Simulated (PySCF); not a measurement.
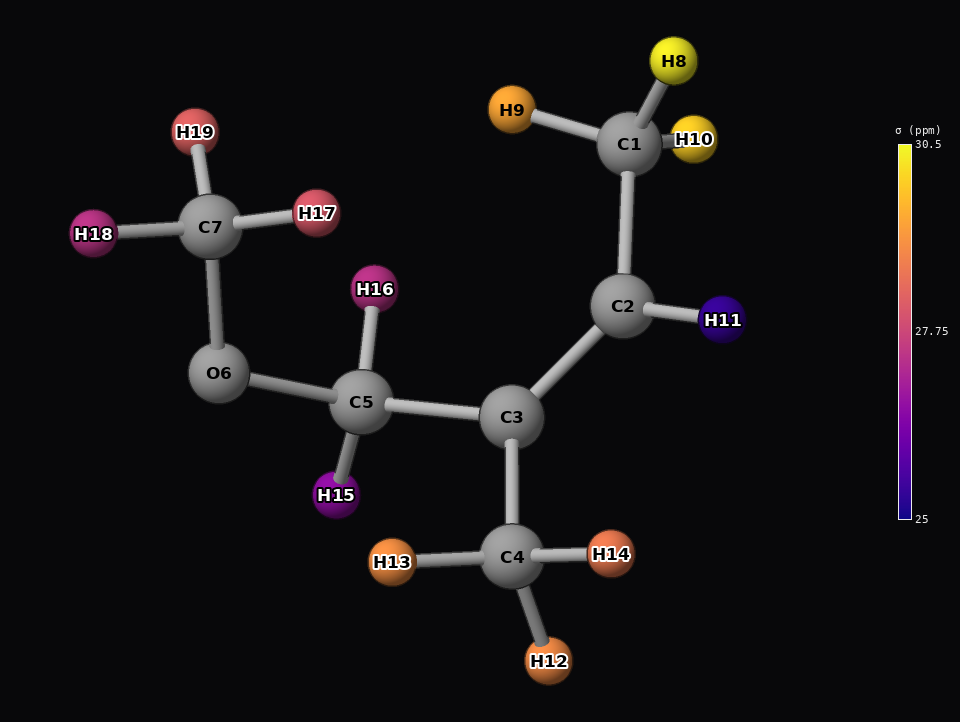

Atoms are coloured by their isotropic NMR shieldings (H only, the others grey). Geometry: a frame of a GFN2-xTB molecular-dynamics simulation, not a minimum. Properties computed with GIAO PBE0/pcSseg-1 NMR shielding, non-relativistic, gas phase (PySCF 2.14.0).

List the isotropic NMR shieldings of the H atoms.

```csv
atom,σ (ppm)
H8,30.34
H9,29.38
H10,29.95
H11,25.44
H12,28.98
H13,29.04
H14,28.71
H15,26.67
H16,27.40
H17,28.11
H18,27.41
H19,28.28
```

Time and hardware: the PBE0/pcSseg-1 NMR shielding run behind this (19 atoms in its input) needed 62 s of wall time on one thread (processor not recorded).
